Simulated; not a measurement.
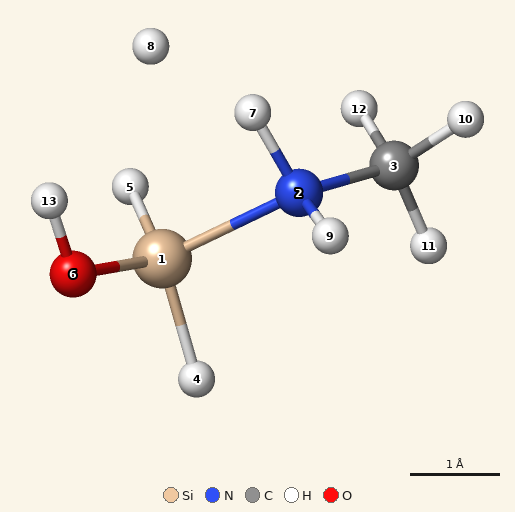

CH₉NOSi, before the constrained relaxation. A ball-and-stick model, seen at a tilt.

The reaction that was planned forms Si1–H8, N2–H7 and breaks Si1–N2, H7–H8 (atoms numbered from 1 in input order).

These are results of an electronic-structure code, RKS PBE0-D4/def2-SVP, not measurements.

Input
```yaml
crystal:
  periodic: [false, false, false]
  atoms:
    - {symbol: Si, position_ang: [-1.027000, 0.712100, 0.356300]}
    - {symbol: N, position_ang: [0.249800, -0.590100, 0.042000]}
    - {symbol: C, position_ang: [0.578000, -0.916300, -1.336600]}
    - {symbol: H, position_ang: [-2.279500, 0.061400, -0.008300]}
    - {symbol: H, position_ang: [-0.658800, 1.828300, -0.484200]}
    - {symbol: O, position_ang: [-1.133000, 0.890300, 1.943600]}
    - {symbol: H, position_ang: [1.041600, 0.011900, 0.509100]}
    - {symbol: H, position_ang: [1.455400, 1.183100, 1.112000]}
    - {symbol: H, position_ang: [0.103200, -1.433400, 0.589400]}
    - {symbol: H, position_ang: [1.409600, -1.619200, -1.384000]}
    - {symbol: H, position_ang: [-0.284300, -1.345100, -1.849400]}
    - {symbol: H, position_ang: [0.869600, 0.000000, -1.844600]}
    - {symbol: H, position_ang: [-0.324700, 1.216900, 2.354700]}
basis:
  gaussian: {orbitals: def2-SVP}
hamiltonian: {xc: pbe0, dispersion: d4}
relax: {f_tol: 0.04, max_steps: 150, escape_saddle: false, constraints: [{distance: [0, 7]}, {distance: [1, 6]}, {distance: [0, 1]}, {distance: [6, 7]}]}
```

Launched with:
```bash
dft run in.yaml --threads 4 --pin off --events-out ev --progress --plain --max-ram 9574MiB
```

### Predict the outcome.

Over 9 geometry steps the energy falls by 17.6 kJ/mol. The largest force component left free by the constraints goes from 1.5 to 0.038 eV/Å. The atom that moves furthest after the best rigid fit is H13 (0.54 Å). Largest moves by element: H 0.54 Å, O 0.18 Å, Si 0.10 Å, C 0.05 Å, N 0.05 Å. Some distances before and after: O6–H13 0.964 → 1.052 Å, Si1–H5 1.445 → 1.486 Å, Si1–H4 1.458 → 1.488 Å, Si1–O6 1.601 → 1.621 Å. Among the angles between lasting bonds that change: Si1–O6–H13 113.9° → 98.0°, H4–Si1–O6 103.9° → 112.5°, H4–Si1–H5 114.7° → 110.0°.

Final geometry:

```xyz
13

Si   -1.1158    0.6785    0.3767
N     0.2084   -0.5716    0.0472
C     0.6049   -0.8768   -1.3280
H    -2.4051    0.0222    0.0298
H    -0.8018    1.7390   -0.6165
O    -0.9734    0.9634    1.9660
H     0.9435    0.0341    0.5951
H     1.2818    1.1149    1.3850
H     0.0539   -1.4141    0.6069
H     1.4129   -1.6207   -1.3414
H    -0.2460   -1.2578   -1.9122
H     0.9737    0.0445   -1.7995
H     0.0629    1.1442    1.9909
```

The end point in the same view:

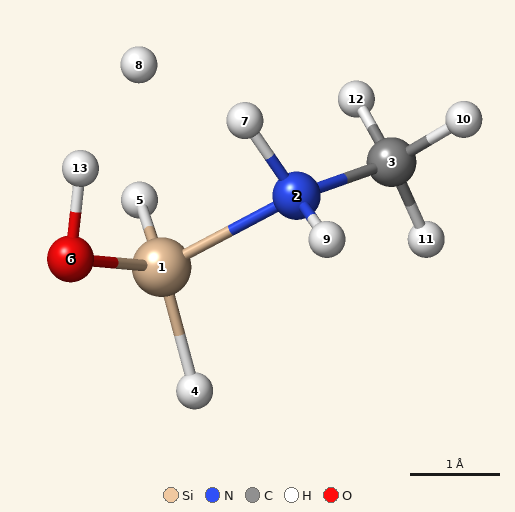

Timing: the PBE0-D4/def2-SVP run behind this (13 atoms in its input) needed 17 s (wall time) on 4 threads of Arm Neoverse V1. The host was shared, so the time is rough. The program was a development build.
